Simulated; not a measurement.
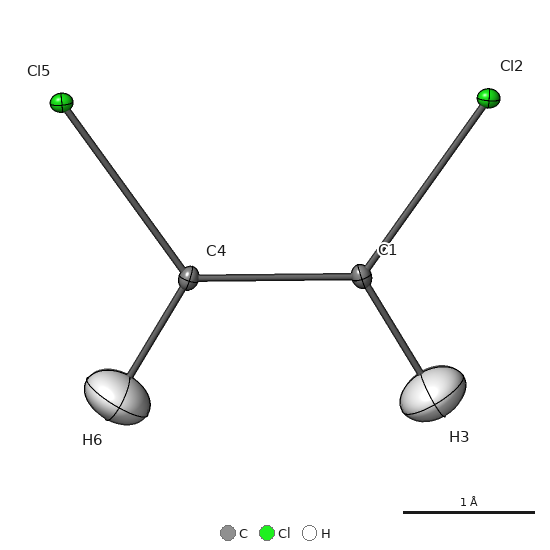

Displacement ellipsoids at the 50 % level, enlarged 1.5 times, from the internal vibrations of the free molecule (harmonic, no overall translation or rotation; no half-axis is drawn under 0.075 Å). Vibrations computed with RKS PBE0-D4/def2-TZVP. Temperature: 0 K (zero-point motion alone).

**Which atom moves most?**

H3, H6, with U_eq = 0.0134 Å².

**Does H3 move more along its bond or across it?**

Across it: the root-mean-square amplitude is 0.081 Å along the bond and up to 0.143 Å across, since bending and torsion are softer than stretching.

Give the displacement parameters, one line for each set of equivalent atoms.

| atom | U_eq (Å²) | rms amplitudes (Å) |
| --- | --- | --- |
| C1, C4 | 0.0014 | 0.033, 0.039, 0.041 |
| Cl2, Cl5 | 0.00054 | 0.006, 0.013, 0.038 |
| H3, H6 | 0.0134 | 0.081, 0.116, 0.143 |

Time and hardware: the PBE0-D4/def2-TZVP vibrational analysis behind this (6 atoms in its input) needed 7.5 s of wall time on 4 threads of AMD EPYC 9R45. The host was shared, so the time is rough. The program was a development build.
